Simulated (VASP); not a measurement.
**CdS (F-43m): a series in biaxial strain in the (001) plane**

How do the elastic response and the band edges of CdS follow biaxial strain in the (001) plane?

Main program and level: VASP 6.6.1; LDA; plane waves and PAW (Cd, S); cell typed or built by script, in the first sound run; inputs show where later runs differ.

## (1) Starting point

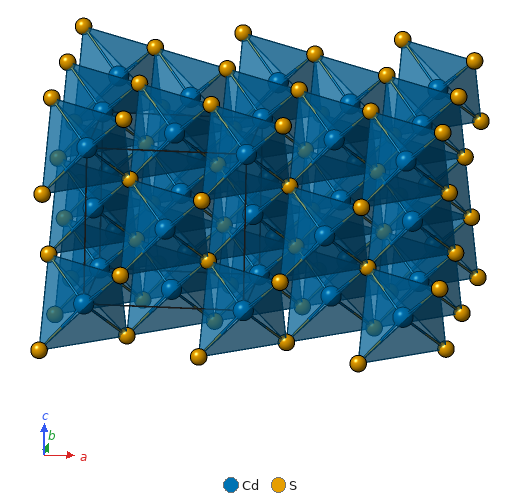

The starting structure, seen slightly off an axis (cadmium blue, sulfur orange). 2×2×1 cells are drawn. This picture shows the conventional cell, with its axes. Some periodic images of atoms are drawn too.

## (2) Relax the crystal, LDA

The series starts from the cell that this level prefers, so that zero strain is near zero stress.

This step took 2 runs in a row; the last is shown.

Level: LDA; plane waves and PAW (Cd, S); cell typed or built by script.

Input file INCAR:

```
SYSTEM = CdS
PREC = Accurate
ENCUT = 450
EDIFF = 1E-07
NELM = 120
ISMEAR = 0
SIGMA = 0.02
LREAL = .FALSE.
ALGO = Normal
GGA = CA
NBANDS = 15
LASPH = .TRUE.
LORBIT = 11
LWAVE = .FALSE.
LCHARG = .FALSE.
KPAR = 16
IBRION = 2
NSW = 40
ISIF = 3
EDIFFG = -0.005
POTIM = 0.4
```

Input file POSCAR:

```
CdS
1.0
    0.0000000000      2.8843989596      2.8843989596
    2.8843989596      0.0000000000      2.8843989596
    2.8843989596      2.8843989596      0.0000000000
Cd S
1 1
Direct
    0.0000000000      0.0000000000      0.0000000000
    0.2500000000      0.2500000000      0.2500000000
```

Input file KPOINTS:

```
Automatic mesh
0
Gamma
9 9 9
0 0 0
```

PAW data sets: Cd and S (LDA family, release 64).

Launch:

```bash
> mpirun -np 16 vasp_std
```

The program printed:

```text
[banner, memory and clock lines left out]
running   16 mpi-ranks, on    1 nodes
[...]
|                                                                             |
|           W    W    AA    RRRRR   N    N  II  N    N   GGGG   !!!           |
|           W    W   A  A   R    R  NN   N  II  NN   N  G    G  !!!           |
|           W    W  A    A  R    R  N N  N  II  N N  N  G       !!!           |
|           W WW W  AAAAAA  RRRRR   N  N N  II  N  N N  G  GGG   !            |
|           WW  WW  A    A  R   R   N   NN  II  N   NN  G    G                |
|           W    W  A    A  R    R  N    N  II  N    N   GGGG   !!!           |
|                                                                             |
|     For optimal performance we recommend to set                             |
|       NCORE = 2 up to number-of-cores-per-socket                            |
|     NCORE specifies how many cores store one orbital (NPAR=cpu/NCORE).      |
|     This setting can greatly improve the performance of VASP for DFT.       |
[...]
DAV:   4    -0.792118473964E+01   -0.23619E-01   -0.23617E-01  1323   0.402E+00
[...]
DAV:  12    -0.740676476973E+01    0.46261E-05   -0.18499E-05  1581   0.599E-02    0.643E-03
DAV:  13    -0.740676485034E+01   -0.80606E-07   -0.12593E-06  1197   0.930E-03    0.172E-03
DAV:  14    -0.740676485269E+01   -0.23517E-08   -0.26684E-08   728   0.146E-03
   1 F= -.74067649E+01 E0= -.74067649E+01  d E =-.740676E+01
[...]
N       E                     dE             d eps       ncg     rms          rms(c)
DAV:   1    -0.740683315226E+01   -0.68302E-04   -0.12254E-03  1120   0.453E-01    0.612E-02
DAV:   2    -0.740677354745E+01    0.59605E-04   -0.13797E-04  1246   0.186E-01    0.227E-02
DAV:   3    -0.740676808819E+01    0.54593E-05   -0.13229E-05  1323   0.417E-02    0.188E-02
DAV:   4    -0.740676744253E+01    0.64567E-06   -0.89515E-07  1127   0.937E-03    0.372E-03
DAV:   5    -0.740676738964E+01    0.52884E-07   -0.10868E-07   631   0.588E-03
   2 F= -.74067674E+01 E0= -.74067674E+01  d E =-.253695E-05
 trial-energy change:   -0.000003  1 .order   -0.000002   -0.000007    0.000002
 step:   0.7588(harm=  0.7588)  dis= 0.00000  next Energy=    -7.406767 (dE=-0.247E-05)
 reached required accuracy - stopping structural energy minimisation
```

Run time: 7.2 s. Hardware: 16 MPI ranks of Intel Xeon Platinum 8124M at 3.00GHz (Skylake/Cascade Lake), shared host; peak memory 2.6 GiB.

Lines that name or quote the potential files are left out of all logs, and their timing lines are given in words.

From OUTCAR (step 2):

```text
  Total        0.0033728      0.0033728      0.0033728      0.0000000      0.0000000      0.0000000
  in kB        0.1126608      0.1126608      0.1126608      0.0000000      0.0000000      0.0000000
  external PRESSURE =       0.1126608 kB  Pullay stress =       0.0000000 kB

 POSITION                                       TOTAL-FORCE (eV/Angst)
 -----------------------------------------------------------------------------------
     -0.00000      2.88381      2.88381        -0.000000     -0.000000     -0.000000
      1.44190      1.44190      1.44190         0.000000      0.000000      0.000000
 -----------------------------------------------------------------------------------
    total drift:                                0.000000      0.000000      0.000000

  FREE ENERGIE OF THE ION-ELECTRON SYSTEM (eV)
  ---------------------------------------------------
  free  energy   TOTEN  =        -7.4067673896 eV

  energy  without entropy=       -7.4067673896  energy(sigma->0) =       -7.40676739

 reached required accuracy - stopping structural energy minimisation

[... 3 further parts left out ...]
[key lines of the parts left out:]
E-fermi :   1.5849
```

This run gave:

* energy(sigma→0) of the program: -7.4068 eV
* stress, compression positive: xx, yy, zz 0.01, 0.01, 0.01 GPa
* volume: 47.966 Å³
* ionic steps: 2

## (3) Strain along the normal, LDA

One member in full: the plane is strained by -2 %, and the strain along the normal is moved by secant steps until the normal stress is under 0.012 GPa or five steps are spent; the atoms relax at each step.

This step took 3 runs, each at a new trial strain with the atoms of the one before; the last is shown.

Level: LDA; plane waves and PAW (Cd, S); cell typed or built by script.

Changes to INCAR since step 2:

```diff
@@ -15,7 +15,7 @@
 LCHARG = .FALSE.
-KPAR = 16
-IBRION = 2
-NSW = 40
-ISIF = 3
-EDIFFG = -0.005
-POTIM = 0.4
+KPAR = 4
+IBRION = 1
+NSW = 25
+ISIF = 2
+EDIFFG = -0.004
+POTIM = 0.3
```

Input file POSCAR:

```
CdS
1.0
    0.0000000000      2.8261322050      2.9692311360
    2.8261322050      0.0000000000      2.9692311360
    2.8261322050      2.8261322050      0.0000000000
Cd S
1 1
Direct
    0.0000000000      0.0000000000      0.0000000000
    0.2500000000      0.2500000000      0.2500000000
```

KPOINTS is that of step 2.

Launch:

```bash
> mpirun -np 4 vasp_std
```

The program printed:

```text
[banner, memory and clock lines left out]
running    4 mpi-ranks, on    1 nodes
[...]
LDA part: xc-table for (Slater(with rela. corr.)+CA(PZ))
 , standard interpolation
 POSCAR, INCAR and KPOINTS ok, starting setup
[...]
entering main loop
       N       E                     dE             d eps       ncg     rms          rms(c)
DAV:   1     0.999462093661E+02    0.99946E+02   -0.84743E+03  2314   0.985E+02
DAV:   2    -0.403053597261E+01   -0.10398E+03   -0.98848E+02  2712   0.257E+02
DAV:   3    -0.789252646239E+01   -0.38620E+01   -0.38539E+01  2775   0.519E+01
DAV:   4    -0.791616996363E+01   -0.23644E-01   -0.23641E-01  2775   0.400E+00
[...]
DAV:  12    -0.739985542945E+01    0.41693E-05   -0.18162E-05  3412   0.595E-02    0.656E-03
DAV:  13    -0.739985547074E+01   -0.41291E-07   -0.12487E-06  2621   0.977E-03    0.180E-03
DAV:  14    -0.739985547430E+01   -0.35564E-08   -0.36003E-08  1692   0.167E-03
   1 F= -.73998555E+01 E0= -.73998555E+01  d E =-.739986E+01
 BRION: g(F)=  0.216E-46 g(S)=  0.000E+00
 reached required accuracy - stopping structural energy minimisation
```

The job ended after 16 s (4 MPI ranks; peak memory 0.63 GiB).

OUTCAR, selected parts (step 3):

```text
  Total        0.3158572      0.3158572     -0.0013262      0.0000000     -0.0000000     -0.0000000
  in kB       10.6694585     10.6694585     -0.0447965      0.0000000     -0.0000000     -0.0000000
  external PRESSURE =       7.0980401 kB  Pullay stress =       0.0000000 kB

 POSITION                                       TOTAL-FORCE (eV/Angst)
 -----------------------------------------------------------------------------------
      0.00000      0.00000      0.00000        -0.000000     -0.000000      0.000000
      1.41307      1.41307      1.48462         0.000000      0.000000      0.000000
 -----------------------------------------------------------------------------------
    total drift:                               -0.000000     -0.000000      0.000001

  FREE ENERGIE OF THE ION-ELECTRON SYSTEM (eV)
  ---------------------------------------------------
  free  energy   TOTEN  =        -7.3998554743 eV

  energy  without entropy=       -7.3998554743  energy(sigma->0) =       -7.39985547

[... 1 part as in an earlier step ...]

[... 3 further parts left out ...]
[key lines of the parts left out:]
E-fermi :   1.7027
```

Numbers from this step:

* energy(sigma→0) of the program: -7.3999 eV
* stress, compression positive: xx, yy, zz 1.07, 1.07, 0.00 GPa
* ionic steps: 1

## (4) Band edges, HSE06

Short lines in KPOINTS_OPT sample the zone centre along and across the axis, for masses, and the other valleys.

Level: HSE06; plane waves and PAW (Cd, S); cell typed or built by script.

Input file INCAR:

```
SYSTEM = CdS
PREC = Accurate
ENCUT = 450
EDIFF = 1E-06
NELM = 100
ISMEAR = 0
SIGMA = 0.02
LREAL = .FALSE.
ALGO = Normal
LHFCALC = .TRUE.
AEXX = 0.25
GGA = PE
HFSCREEN = 0.2
LASPH = .TRUE.
NBANDS = 14
PRECFOCK = Fast
LWAVE = .FALSE.
LCHARG = .FALSE.
KPAR = 4
```

POSCAR is that of step 3.

Input file KPOINTS:

```
Automatic mesh
0
Gamma
5 5 5
0 0 0
```

Input file KPOINTS_OPT:

```
Line mode
6
Line-mode
Reciprocal
  0.00000000   0.00000000   0.00000000
  0.02362839   0.02362839   0.00000000

  0.00000000   0.00000000   0.00000000
  0.00000000  -0.02248965  -0.02248965

  0.31000000   0.31000000   0.00000000
  0.50000000   0.50000000   0.00000000

  0.00000000   0.31000000   0.31000000
  0.00000000   0.50000000   0.50000000

  0.45000000   0.45000000   0.45000000
  0.50000000   0.50000000   0.50000000

  0.45000000   0.00000000   0.00000000
  0.50000000   0.00000000   0.00000000

  0.42500000   0.42500000   0.00000000
  0.42500000   0.44748965   0.02248965

  0.50000000   0.50000000   0.50000000
  0.48409742   0.51590258   0.50000000
```

Launch:

```bash
> mpirun -np 4 vasp_std
```

The program printed:

```text
[banner, memory and clock lines left out]
running    4 mpi-ranks, on    1 nodes
[...]
|                                                                             |
|               ----> ADVICE to this user running VASP <----                  |
|                                                                             |
|     You enforced a specific xc type in the INCAR file but a different       |
|     [... a line on the potential file left out ...]
|     I HOPE YOU KNOW WHAT YOU ARE DOING!                                     |
|                                                                             |

 LDA part: xc-table for (Slater+PW92), standard interpolation
 found WAVECAR, reading the header
 POSCAR, INCAR and KPOINTS ok, starting setup
[...]
reading WAVECAR
 the WAVECAR file was read successfully
 initial charge from wavefunction
 entering main loop
       N       E                     dE             d eps       ncg     rms          rms(c)
DAV:   1    -0.761601346983E+01   -0.76160E+01   -0.10956E+00   516   0.128E+01    0.375E+00
DAV:   2    -0.760402254128E+01    0.11991E-01   -0.90230E-02   582   0.461E+00    0.219E+00
DAV:   3    -0.759642856974E+01    0.75940E-02   -0.16802E-02   624   0.170E+00    0.138E+00
DAV:   4    -0.759564263086E+01    0.78594E-03   -0.26419E-03   582   0.504E-01    0.879E-01
[...]
DAV:   8    -0.759546536016E+01    0.55865E-05   -0.41297E-06   546   0.152E-02    0.881E-02
DAV:   9    -0.759546389328E+01    0.14669E-05   -0.15255E-06   498   0.977E-03    0.482E-02
DAV:  10    -0.759546371371E+01    0.17957E-06   -0.67578E-07   390   0.671E-03
   1 F= -.75954637E+01 E0= -.75954637E+01  d E =-.399240E-26
 Start KPOINTS_OPT (optional k-point list driver)
k-point batch [1-18\48]
       N       E                     dE             ncg
DAV:   1     0.727761301603E+03   -0.26717E+04      512
DAV:   2    -0.164892849805E+04   -0.23767E+04      600
DAV:   3    -0.179282643872E+04   -0.14390E+03      558
DAV:   4    -0.179485236451E+04   -0.20259E+01      692
DAV:   5    -0.179486966015E+04   -0.17296E-01      642
DAV:   6    -0.179486993608E+04   -0.27593E-03      636
DAV:   7    -0.179486994425E+04   -0.81669E-05      598
DAV:   8    -0.179486994452E+04   -0.27706E-06      468
[...]
k-point batch [37-48\48]
       N       E                     dE             ncg
DAV:   1     0.366099666643E+04   -0.61176E+04      336
DAV:   2     0.208735395594E+04   -0.15736E+04      378
DAV:   3     0.200777736049E+04   -0.79577E+02      420
DAV:   4     0.200675725559E+04   -0.10201E+01      420
DAV:   5     0.200674847117E+04   -0.87844E-02      408
DAV:   6     0.200674834888E+04   -0.12229E-03      408
DAV:   7     0.200674834625E+04   -0.26270E-05      408
DAV:   8     0.200674834620E+04   -0.55957E-07      312
```

Elapsed: 7.1 min, on 4 MPI ranks; peak memory 1.1 GiB.

OUTCAR, selected parts (step 4):

```text
  LATTYP: Found a body centered tetragonal cell.
 ALAT       =     3.9967544934
 C/A-ratio  =     1.4858211286

 Subroutine GETGRP returns: Found  8 space group operations
 (whereof  8 operations were pure point group operations)

The static configuration has the point symmetry D_2d.

 Found     18 irreducible k-points:

   k-points           NKPTS =     18   k-points in BZ     NKDIM =    125   number of bands    NBANDS=     14

   dimension x,y,z NGX =    28 NGY =   28 NGZ =   28
   dimension x,y,z NGXF=    56 NGYF=   56 NGZF=   56

   ENCUT  =  450.0 eV  33.07 Ry    5.75 a.u.   7.09  7.09  6.91*2*pi/ulx,y,z

   NELECT =      18.0000    total number of electrons

  exchange ACFDT corr.  =         0.00000000  see jH, gK, PRB 81, 115126

 E-fermi :   1.3189

 k-point     1 :       0.0000    0.0000    0.0000
  band No.  band energies     occupation
    ...
      5      -7.3848      2.00000
      6      -7.3636      2.00000
      7       1.0022      2.00000
      8       1.1745      2.00000
      9       1.1745      2.00000
     10       3.4170      0.00000
     11       8.8282      0.00000
     12       8.8590      0.00000
     13       8.8590      0.00000
     14      13.5061      0.00000

 k-point     2 :       0.2000    0.0000    0.0000
  band No.  band energies     occupation
    ...
      5      -7.3775      2.00000
      6      -7.3695      2.00000
      7      -0.9422      2.00000
      8       0.7175      2.00000
      9       0.8721      2.00000
     10       4.8346      0.00000
     11       8.4717      0.00000
     12       9.2668      0.00000
     13       9.3791      0.00000
     14      12.7633      0.00000

 POSITION                                       TOTAL-FORCE (eV/Angst)
 -----------------------------------------------------------------------------------
      0.00000      0.00000      0.00000         0.000000      0.000000     -0.000000
      1.41307      1.41307      1.48462        -0.000000     -0.000000      0.000000
 -----------------------------------------------------------------------------------
    total drift:                               -0.000002     -0.000001      0.000008

  FREE ENERGIE OF THE ION-ELECTRON SYSTEM (eV)
  ---------------------------------------------------
  free  energy   TOTEN  =        -7.5954637137 eV

  energy  without entropy=       -7.5954637137  energy(sigma->0) =       -7.59546371

[... 1 part as in an earlier step ...]

[... 7 further parts left out ...]
```

Numbers from this step:

| Item | Value |
| --- | --- |
| energy(sigma→0) of the program | -7.5955 eV |

## (5) The table

Hybrid runs start from orbitals of a short LDA run, not shown.

Runs beyond LDA use the data sets made with LDA; this shifts their levels slightly, and their total energies have another zero.

The other members went through these steps as far as the tables show, with the same cutoff and, step by step, the same mesh; 42 runs are not shown. The session took 4.5 core hours (wall time by ranks) on a shared machine.

```csv
in-plane strain (%),strain along the normal (%),"in-plane stress, tension positive (GPa)",energy above the unstrained row (meV/atom),"gap on the mesh, LDA (eV)"
-2.000,2.962,-1.067,3.451,0.929
-1.500,2.234,-0.789,1.963,0.939
-1.000,1.500,-0.519,0.907,0.948
-0.500,0.759,-0.257,0.246,0.956
0,0.000,-0.007,0.000,0.965
0.500,-0.750,0.246,0.118,0.934
1.000,-1.517,0.490,0.613,0.904
1.500,-2.291,0.726,1.461,0.876
2.000,-3.075,0.955,2.650,0.849
```

Slopes at zero strain, from cubics through all rows: strain ratio -1.508, stress over strain 50 GPa. For a cubic crystal strained in (001) the ratio is −2C₁₂/C₁₁.

Band edges at HSE06, counted from the valence-band top at Γ, with one row partly withheld:

```csv
in-plane strain (%),gap (eV),conduction band at Γ (eV),Δ or X valley along z (eV),Δ or X valley along x (eV),L valley along [111] (eV),L valley along [-111] (eV),second valence level below the top (eV),third valence level below the top (eV)
-2.000,2.242,2.243,4.485,4.271,4.120,4.120,0.000,0.172
-1.500,2.252,2.252,4.465,4.306,4.142,4.142,0.000,0.126
-1.000,2.260,2.260,4.445,4.340,4.160,4.160,0.000,0.083
-0.500,?,?,4.427,4.375,4.175,4.175,0.000,0.041
0,2.276,2.276,4.410,4.410,4.186,4.186,0.000,0.000
0.500,2.244,2.244,4.356,4.406,4.155,4.155,0.038,0.038
1.000,2.214,2.214,4.304,4.403,4.123,4.123,0.075,0.075
1.500,2.185,2.185,4.256,4.402,4.089,4.089,0.110,0.110
2.000,2.157,2.157,4.211,4.404,4.054,4.054,0.143,0.143
```

Conduction masses, in electron masses:

```csv
in-plane strain (%),"conduction mass at Γ, along the axis","conduction mass at Γ, across it"
-2.000,0.173,0.172
-1.500,0.172,0.171
-1.000,0.172,0.171
-0.500,0.171,0.170
0,0.172,0.172
0.500,0.170,0.170
1.000,0.170,0.170
1.500,0.170,0.171
2.000,0.169,0.169
```

## (6) A fit to the known rows

The quantity to fit is the conduction level at Γ above the mean of the three top valence levels at HSE06: 2.300, 2.294, 2.288, 2.276, 2.270, 2.264, 2.258, 2.253 eV in the rows shown.

A least-squares parabola through the 8 rows shown, with e the strain in %: E = 1.12e-4 e² − 0.01185 e + 2.276 (eV), r.m.s. residual 1.0e-4 eV.

For the withheld row, e = -0.5, the fit gives 2.2818 eV.

## (7) Prediction against calculation

The calculation gives 2.2818 eV, so the prediction is right to the last digit shown.

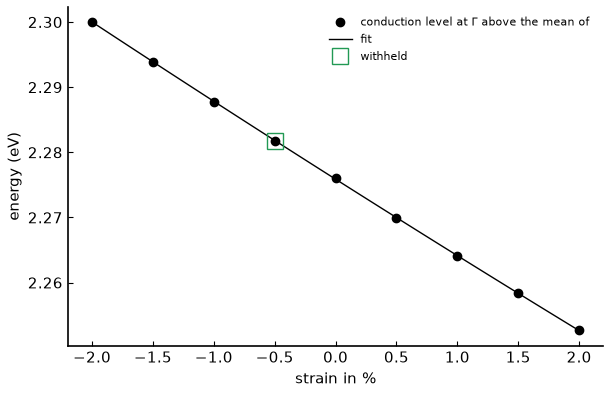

The rows, the fit and the withheld row.

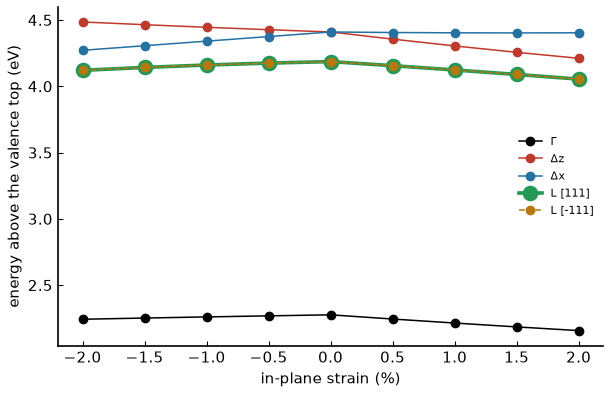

Conduction valleys at HSE06.

## (8) Outcome

```json
{
 "ratio of normal to in-plane strain": "-1.508",
 "biaxial modulus": "50 GPa",
 "gap of the unstrained cell, HSE06": "2.28 eV",
 "slope at zero strain of the conduction level at Γ above the mean of the three top valence levels, HSE06": "-12 meV per %",
 "error of the predicted row": "0.0 meV",
 "valence shear potential |b|, HSE06": "1.05 eV"
}
```

In words: As a check, the curvature of the energy gives 51 GPa for the same modulus (energy per volume = M × strain²), 1 % from the slope of the stress. At HSE06 the lowest conduction valley is Γ throughout, and the gap runs between 2.16 and 2.28 eV. Without spin-orbit coupling the three valence levels split by 3|b| times the difference of the strains; the rows within 1 % give |b| = 1.05 eV. Hole masses are left out throughout, since the top bands are degenerate or cross in many series; of conduction masses, those of the Γ, L and (for Si and Ge under (001) strain) Δ valleys are kept where they change by under an eighth between rows. HSE06 ran on a coarser mesh than the semilocal levels. Spin-orbit coupling is left out at HSE06, so the valence splittings there lack it. Δ or X levels are the lowest on their line, refined by a parabola unless they lie at X; the gap is read from all points sampled and can differ from the lowest valley by some meV, or by tens of meV where strain moves the valence top off Γ. Temperature, zero-point motion and excitons are left out.

[Lines on the potential files, build, host, timing and source positions are cut from VASP's logs without a mark.]

[Logs are printed without paths, hosts, clocks, repeated set-up lines and the standing remarks that a program may print on its own settings, such as how far it seeks lower states.]

[Hosts, paths, dates, database ids (printed as entryN), source tags and the programs' standing remarks are cut or masked in the printed files.]

[In band tables of VASP the shares of atoms and orbitals are scaled to a sum of 1 inside the atoms' spheres.]
